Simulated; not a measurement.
```sh
dft run in.yaml --threads 2 --pin off --events-out ev --progress --plain --max-ram 4352MiB
```

```yaml
crystal:
  periodic: [false, false, false]
  atoms:
    - {symbol: C, position_ang: [0.815800, 0.758654, 0.794146]}
    - {symbol: C, position_ang: [0.750823, -0.469031, 0.840163]}
    - {symbol: S, position_ang: [0.268466, -2.010719, 0.472925]}
    - {symbol: Al, position_ang: [-0.680568, -0.207928, -0.702318]}
    - {symbol: H, position_ang: [1.044845, 1.790243, 0.940572]}
    - {symbol: H, position_ang: [-2.128135, 0.160175, -0.203001]}
    - {symbol: H, position_ang: [-0.071231, -0.021393, -2.142488]}
basis:
  gaussian: {orbitals: def2-TZVPP}
hamiltonian: {xc: {name: B3LYP}, dispersion: d4}
```

Describe the molecule in this file.

The molecule is C₂H₃AlS. The point group is Cs. Coordination, clear cases only: 1 C T-shaped.

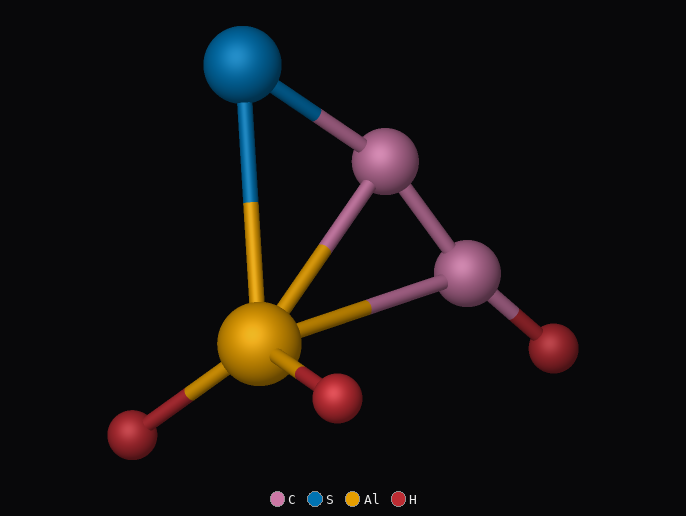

Cost: the B3LYP-D4/def2-TZVPP run behind this (7 atoms in its input) needed 2.3 s (wall time) on 2 threads of Arm Neoverse V2. The host was shared with other jobs. The program was a development build.
